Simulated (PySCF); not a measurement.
# C₄H₉AsS: a tour of settings

Aim: see how C₄H₉AsS (`S[C@@H]1CC[AsH]C1`) answers to the choice of functional, basis, grid and SCF options.

Computed with PySCF 2.14.0, with density-fitted response routines of our own, on a single molecule in the gas phase. Atoms are numbered from 0 throughout.

## Step 1: The starting structure

15 atoms, charge 0, multiplicity 1; geometry from: GFN2-xTB.

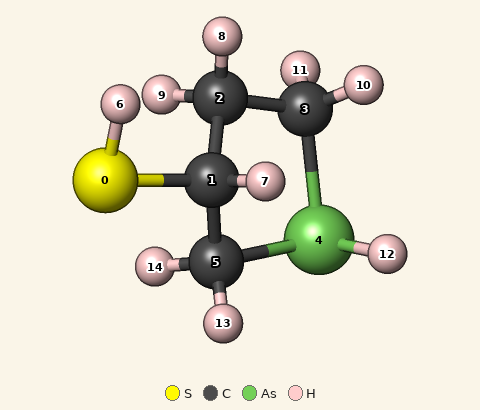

As it starts; sulfur yellow, carbon dark grey, arsenic green, hydrogen pink, atoms numbered.

## Step 2: Spin-spin couplings: PBE/STO-3G

The job: settings as JSON, then the geometry in Å.

```
{"job": {"kind": "j", "xc": "PBE", "basis": "STO-3G", "scf": {"guess": "huckel"}}, "charge": 0, "multiplicity": 1}
S     -2.586760     0.201517    -0.150121
C     -0.805432     0.006793     0.280898
C      0.085093     0.881882    -0.588919
C      1.536273     0.538901    -0.256631
As     1.597867    -1.413851     0.187691
C     -0.381873    -1.431153     0.069361
H     -2.650888     1.503791     0.119836
H     -0.702722     0.287555     1.334160
H     -0.121368     1.943049    -0.427941
H     -0.126547     0.652693    -1.636979
H      1.886910     1.115701     0.601699
H      2.190154     0.770710    -1.100247
H      1.595443    -1.182403     1.683473
H     -0.840178    -2.107483     0.792862
H     -0.680386    -1.759714    -0.931053
```

With the program's defaults for keys left out, this is: PBE/STO-3G indirect spin-spin coupling, non-relativistic, gas phase.

The run is started by

```sh
$ OMP_NUM_THREADS=1 python probes_run.py task.json out
```

This one command runs all jobs of the session in turn.

Output:

```text
final grid: 118000 points
cycle   1  E = -2740.2058414634  dE =  1.233e+01  |g| = 5.001e+00  |ddm| = 1.380e+01
cycle   2  E = -2739.8331542840  dE =  3.727e-01  |g| = 4.016e+00  |ddm| = 1.729e+01
cycle   3  E = -2756.6755821779  dE = -1.684e+01  |g| = 2.203e+00  |ddm| = 1.264e+01
cycle   4  E = -2757.6835001970  dE = -1.008e+00  |g| = 1.706e+00  |ddm| = 6.560e+00
cycle   5  E = -2759.3369995303  dE = -1.653e+00  |g| = 7.619e-01  |ddm| = 4.579e+00
cycle   6  E = -2759.4175808776  dE = -8.058e-02  |g| = 6.317e-01  |ddm| = 1.133e+00
cycle   7  E = -2759.4831519773  dE = -6.557e-02  |g| = 4.535e-01  |ddm| = 4.985e-01
cycle   8  E = -2759.5302090824  dE = -4.706e-02  |g| = 2.689e-01  |ddm| = 4.252e-01
cycle   9  E = -2759.5513158037  dE = -2.111e-02  |g| = 1.102e-01  |ddm| = 3.115e-01
cycle  10  E = -2759.5554297444  dE = -4.114e-03  |g| = 3.284e-02  |ddm| = 1.622e-01
cycle  11  E = -2759.5557913297  dE = -3.616e-04  |g| = 1.231e-02  |ddm| = 7.357e-02
cycle  12  E = -2759.5558521942  dE = -6.086e-05  |g| = 2.402e-03  |ddm| = 2.501e-02
cycle  13  E = -2759.5558542082  dE = -2.014e-06  |g| = 8.426e-04  |ddm| = 4.987e-03
cycle  14  E = -2759.5558544476  dE = -2.394e-07  |g| = 1.651e-04  |ddm| = 1.600e-03
cycle  15  E = -2759.5558544589  dE = -1.137e-08  |g| = 4.841e-05  |ddm| = 3.834e-04
cycle  16  E = -2759.5558544596  dE = -6.339e-10  |g| = 2.422e-05  |ddm| = 1.124e-04
converged SCF energy = -2759.5558544596

Indirect spin-spin couplings (Hz)
  i      j    bonds     total        FC       PSO       DSO        SD
  0 S    1 C    1    -11.452   -11.300    -0.209     0.057         -
  0 S    2 C    2     -0.016     0.158    -0.184     0.010         -
  0 S    3 C    3     -0.146    -0.091    -0.044    -0.011         -
  0 S    5 C    2      1.644     1.594     0.034     0.016         -
  0 S    6 H    1    -16.684   -18.179     1.314     0.182         -
  0 S    7 H    2      0.775     0.675     0.096     0.004         -
  0 S    8 H    3      0.074     0.005     0.054     0.015         -
  0 S    9 H    3     -0.080    -0.076    -0.042     0.037         -
  0 S   13 H    3      0.022    -0.076     0.081     0.018         -
  0 S   14 H    3      0.147    -0.003     0.095     0.054         -
  1 C    2 C    1     24.211    24.804    -0.920     0.327         -
  1 C    3 C    2      0.494     0.498    -0.112     0.108         -
  1 C    5 C    1     24.226    24.927    -1.063     0.362         -
  1 C    6 H    2     -1.264    -1.470     0.069     0.137         -
  1 C    7 H    1    107.924   106.880    -0.475     1.519         -
  1 C    8 H    2     -2.449    -2.512    -0.070     0.134         -
  1 C    9 H    2     -4.090    -4.210    -0.107     0.227         -
  1 C   10 H    3      0.164     0.083    -0.031     0.112         -
  1 C   11 H    3      3.998     4.204     0.076    -0.282         -
  1 C   12 H    3      0.559     0.377    -0.060     0.242         -
  1 C   13 H    2     -2.870    -2.937    -0.111     0.178         -
  1 C   14 H    2     -3.719    -3.834    -0.132     0.248         -
  2 C    3 C    1     23.208    23.670    -0.768     0.306         -
  2 C    5 C    2      0.741     0.761    -0.118     0.099         -
  2 C    6 H    3      0.526     0.321    -0.023     0.228         -
  2 C    7 H    2     -2.298    -2.345    -0.094     0.142         -
  2 C    8 H    1    103.957   103.002    -0.220     1.175         -
  2 C    9 H    1    103.472   102.445    -0.226     1.252         -
  2 C   10 H    2     -3.213    -3.218    -0.078     0.083         -
  2 C   11 H    2     -2.910    -2.938    -0.044     0.072         -
  2 C   12 H    3     -0.050     0.141     0.004    -0.195         -
  2 C   13 H    3      4.645     4.925     0.074    -0.354         -
  2 C   14 H    3      0.589     0.458    -0.062     0.194         -
  3 C    5 C    2      0.675     0.648    -0.013     0.040         -
  3 C    6 H    4     -0.349    -0.287     0.027    -0.089         -
  3 C    7 H    3      0.732     0.543    -0.062     0.251         -
  3 C    8 H    2     -2.962    -2.982    -0.049     0.069         -
  3 C    9 H    2     -3.639    -3.675    -0.113     0.148         -
  3 C   10 H    1    103.719   102.809    -0.413     1.323         -
  3 C   11 H    1    105.951   105.058    -0.393     1.286         -
  3 C   12 H    2     -2.011    -2.012     0.011    -0.010         -
  3 C   13 H    3      1.818     2.161     0.101    -0.444         -
  3 C   14 H    3     -0.194    -0.124     0.036    -0.106         -
  5 C    6 H    3      4.124     4.468     0.025    -0.370         -
  5 C    7 H    2     -2.975    -3.047    -0.164     0.237         -
  5 C    8 H    3      5.415     5.670     0.061    -0.316         -
  5 C    9 H    3      0.909     0.704    -0.083     0.288         -
  5 C   10 H    3      0.063     0.272     0.063    -0.272         -
  5 C   11 H    3      0.845     1.111     0.074    -0.340         -
  5 C   12 H    2     -1.820    -1.869     0.015     0.033         -
  5 C   13 H    1    106.286   105.251    -0.375     1.410         -
  5 C   14 H    1    104.853   103.732    -0.344     1.465         -
  6 H    7 H    3      1.968     1.360    -0.067     0.675         -
  6 H    8 H    4      1.693    -0.039    -0.286     2.018         -
  6 H    9 H    4     -0.153    -0.130    -0.014    -0.009         -
  6 H   11 H    5     -0.445     0.077     0.196    -0.718         -
  6 H   12 H    5     -0.544    -0.092     0.119    -0.570         -
  6 H   13 H    4     -1.734    -0.271     0.154    -1.617         -
  6 H   14 H    4     -1.905    -0.286     0.137    -1.756         -
  7 H    8 H    3      3.010     2.669    -0.075     0.416         -
  7 H    9 H    3      9.884    11.590     0.518    -2.224         -
  7 H   10 H    4      1.004    -0.107    -0.273     1.384         -
  7 H   11 H    4     -1.489    -0.332     0.349    -1.506         -
  7 H   12 H    4      2.038    -0.081    -0.411     2.530         -
  7 H   13 H    3      3.915     3.297    -0.126     0.745         -
  7 H   14 H    3     10.269    11.925     0.476    -2.131         -
  8 H    9 H    2    -11.053   -10.110     0.438    -1.381         -
  8 H   10 H    3      5.498     4.990    -0.157     0.665         -
  8 H   11 H    3      0.197     0.646     0.155    -0.604         -
  8 H   12 H    4     -0.957    -0.248     0.185    -0.894         -
  8 H   13 H    4     -0.231     1.106     0.391    -1.728         -
  8 H   14 H    4     -1.371    -0.356     0.320    -1.335         -
  9 H   10 H    3      8.439    10.087     0.465    -2.113         -
  9 H   11 H    3      6.035     5.371    -0.185     0.849         -
  9 H   12 H    4     -2.070    -0.155     0.339    -2.254         -
  9 H   13 H    4     -1.461    -0.366     0.324    -1.419         -
  9 H   14 H    4      1.483    -0.196    -0.394     2.072         -
 10 H   11 H    2    -10.693    -9.912     0.458    -1.238         -
 10 H   12 H    3      8.707     7.084    -0.331     1.953         -
 10 H   13 H    4     -1.144     0.129     0.264    -1.536         -
 10 H   14 H    4     -1.735    -0.177     0.371    -1.929         -
 11 H   12 H    3      2.917     5.196     0.309    -2.588         -
 11 H   13 H    4     -2.105    -0.245     0.382    -2.243         -
 11 H   14 H    4     -0.687    -0.076     0.132    -0.743         -
 12 H   13 H    3      3.975     3.138    -0.166     1.002         -
 12 H   14 H    3      6.651     9.391     0.391    -3.131         -
 13 H   14 H    2    -10.592   -10.153     0.460    -0.900         -
```

It took 9.5 s on 1 thread of Intel Xeon Platinum 8488C, shared host.

This basis has no tight s functions, so the Fermi-contact terms are rough.

A choice of the couplings up to four bonds, sorted by the number of bonds; isotopes 13C, 1H, 33S:

```
   pair  bonds  J (Hz)  Fermi contact (Hz)  dihedral (°)
  C1–H7      1   107.9               106.9             –
 C5–H13      1   106.3               105.3             –
 C3–H11      1   106.0               105.1             –
 C5–H14      1   104.9               103.7             –
  C2–H8      1   104.0               103.0             –
 C3–H10      1   103.7               102.8             –
  C2–H9      1   103.5               102.4             –
  C1–C5      1    24.2                24.9             –
  C1–C2      1    24.2                24.8             –
  H8–H9      2   -11.1               -10.1             –
H10–H11      2   -10.7                -9.9             –
H13–H14      2   -10.6               -10.2             –
  C1–H9      2    -4.1                -4.2             –
 C1–H14      2    -3.7                -3.8             –
  C3–H9      2    -3.6                -3.7             –
 C2–H10      2    -3.2                -3.2             –
  C5–H7      2    -3.0                -3.0             –
  C3–H8      2    -3.0                -3.0             –
 H7–H14      3    10.3                11.9           168
  H7–H9      3     9.9                11.6          -174
H10–H12      3     8.7                 7.1            21
 H9–H10      3     8.4                10.1           156
H12–H14      3     6.7                 9.4          -170
 H9–H11      3     6.0                 5.4            37
 H8–H10      3     5.5                 5.0            37
  C5–H8      3     5.4                 5.7          -176
 C2–H13      3     4.6                 4.9           169
H11–H13      4    -2.1                -0.2             –
 H9–H12      4    -2.1                -0.2             –
 H7–H12      4     2.0                -0.1             –
 H6–H14      4    -1.9                -0.3             –
H10–H14      4    -1.7                -0.2             –
 H6–H13      4    -1.7                -0.3             –
  H6–H8      4     1.7                 0.0             –
 H7–H11      4    -1.5                -0.3             –
 H9–H14      4     1.5                -0.2             –
```

The spin-dipole term was not solved, so all couplings lack that part.

The response was solved for the nuclei of C, H alone, so couplings that need other nuclei can be missing.

Quadrupole couplings from the field gradients of the same density:

```
atom  isotope  eQq/h (MHz)     η
 As4     75As       -148.6  0.03
  S0      33S         73.2  0.40
```

## Step 3: NMR shieldings: KT3/def2-SVP

Settings changed since step 2:

```diff
@@ -1,2 +1,2 @@
-{"job": {"kind": "j", "xc": "PBE", "basis": "STO-3G", "scf": {"guess": "huckel"}}, "charge": 0, "multiplicity": 1}
+{"job": {"kind": "nmr", "xc": "KT3", "basis": "def2-SVP", "pop": true, "scf": {"conv": 1e-11}}, "charge": 0, "multiplicity": 1}
 S     -2.586760     0.201517    -0.150121
```

Level: GIAO KT3/def2-SVP NMR shielding, non-relativistic, gas phase.

Output:

```text
final grid: 118000 points
cycle   1  E = -2805.1216918023  dE = -3.277e-01  |g| = 4.736e-01  |ddm| = 4.128e+00
cycle   2  E = -2805.0161054994  dE =  1.056e-01  |g| = 7.723e-01  |ddm| = 1.663e+00
cycle   3  E = -2805.1836929138  dE = -1.676e-01  |g| = 1.323e-01  |ddm| = 1.065e+00
cycle   4  E = -2805.1883392443  dE = -4.646e-03  |g| = 2.708e-02  |ddm| = 2.746e-01
cycle   5  E = -2805.1884881258  dE = -1.489e-04  |g| = 1.186e-02  |ddm| = 4.429e-02
cycle   6  E = -2805.1885242336  dE = -3.611e-05  |g| = 3.112e-03  |ddm| = 1.672e-02
cycle   7  E = -2805.1885263971  dE = -2.164e-06  |g| = 6.971e-04  |ddm| = 4.703e-03
cycle   8  E = -2805.1885265209  dE = -1.237e-07  |g| = 2.943e-04  |ddm| = 1.287e-03
cycle   9  E = -2805.1885265452  dE = -2.430e-08  |g| = 5.899e-05  |ddm| = 4.433e-04
cycle  10  E = -2805.1885265461  dE = -9.013e-10  |g| = 2.278e-05  |ddm| = 1.077e-04
cycle  11  E = -2805.1885265462  dE = -1.269e-10  |g| = 5.646e-06  |ddm| = 3.549e-05
cycle  12  E = -2805.1885265462  dE = -5.912e-12  |g| = 1.050e-06  |ddm| = 1.115e-05
converged SCF energy = -2805.1885265462

GIAO shielding tensors (ppm)
atom      isotropic    diamagn.    paramagn.     s11        s22        s33       span
  0 S      604.397    1055.454    -451.057    453.559    543.746    815.885    362.326
  1 C      145.002     248.970    -103.968    118.498    148.162    168.346     49.848
  2 C      147.732     249.239    -101.508    114.069    152.684    176.441     62.372
  3 C      172.595     249.408     -76.814    142.045    181.306    194.433     52.388
  4 As    1584.339    2874.582   -1290.243   1342.719   1668.353   1741.945    399.225
  5 C      162.548     248.700     -86.152    138.338    161.590    187.716     49.378
  6 H       30.219      31.076      -0.857     22.259     28.533     39.865     17.606
  7 H       28.662      33.804      -5.142     22.809     30.459     32.720      9.912
  8 H       29.673      31.887      -2.214     24.064     29.668     35.287     11.222
  9 H       30.308      32.351      -2.043     25.628     30.074     35.223      9.595
 10 H       29.979      31.171      -1.192     24.661     27.590     37.686     13.025
 11 H       30.192      29.538       0.654     24.462     28.228     37.886     13.424
 12 H       28.317      30.086      -1.769     22.880     23.505     38.568     15.688
 13 H       29.862      29.865      -0.002     24.302     28.604     36.682     12.380
 14 H       30.702      30.885      -0.183     25.091     30.360     36.655     11.565
```

Wall time 28 s (1 thread of Intel Xeon Platinum 8488C, shared host); peak memory 0.63 GiB.

Shifts follow as δ = σ(reference) − σ, with reference shieldings (ppm) from runs at the same level and on the same kind of geometry: 1H TMS 31.84, 13C TMS 193.5. The references are single molecules in the gas phase.

```
atoms                                                 environment  σ (ppm)  δ (ppm)
   C1                                          sp3 CH bonded to S    145.0     48.5
   C2                                           sp3 CH2 in a ring    147.7     45.7
   C5                                        sp3 CH2 bonded to As    162.5     30.9
   C3                                        sp3 CH2 bonded to As    172.6     20.9
  H12  hydrogen on an arsenic bonded to 2 C, in a 5-membered ring    28.32     3.52
   H7                           hydrogen on an sp3 CH bonded to S    28.66     3.18
   H8                            hydrogen on an sp3 CH2 in a ring    29.67     2.17
  H13                         hydrogen on an sp3 CH2 bonded to As    29.86     1.98
  H10                         hydrogen on an sp3 CH2 bonded to As    29.98     1.86
  H11                         hydrogen on an sp3 CH2 bonded to As    30.19     1.65
   H6                                  hydrogen on a thiol sulfur    30.22     1.62
   H9                            hydrogen on an sp3 CH2 in a ring    30.31     1.53
  H14                         hydrogen on an sp3 CH2 bonded to As    30.70     1.14
   S0                                                thiol sulfur      604        –
  As4              arsenic bonded to 2 C, H, in a 5-membered ring     1584        –
```

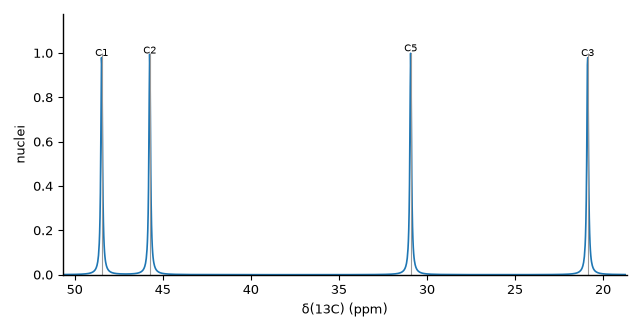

13C lines at the computed shifts, without couplings. Lines are broadened to a width of 0.11 ppm (Lorentzian).

Charges from the same density, by scheme (e):

```
atoms  Mulliken    IAO  Hirshfeld  ESP fit
   S0     -0.05  -0.09      -0.06    -0.34
   C1     -0.25  -0.16      -0.02    -0.10
   C2      0.13  -0.25      -0.06    -0.22
   C3     -0.12  -0.42      -0.10     0.35
  As4      0.21   0.34       0.16    -0.25
   C5     -0.05  -0.42      -0.11     0.00
```

IAO charges:

S0 -0.09; C1 -0.16; C2 -0.25; C3 -0.42; As4 0.34; C5 -0.42; H6 0.08; H7 0.14; H8 0.13; H9 0.13; H10 0.14; H11 0.14; H12 -0.06; H13 0.15; H14 0.14

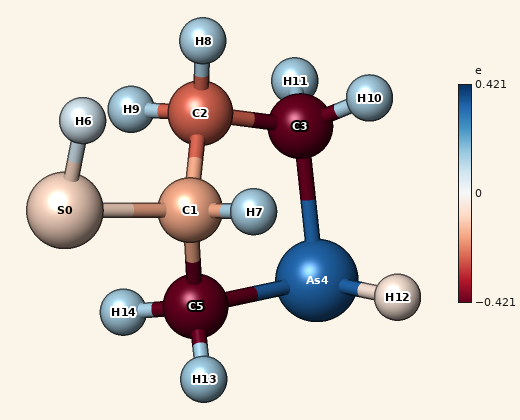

IAO charges, as colours on the atoms.

Mayer bond orders: S0–C1 1.04, C1–C2 1.01, C2–C3 1.07, C3–As4 1.00, As4–C5 1.01, C5–C1 1.02.

Ring of atoms C1, C2, C3, As4, C5: NICS(0) -5.5, NICS(1) -4.0, NICS(1)zz -1.9 ppm (means of both faces).

(Continued in part 2 of 2.)
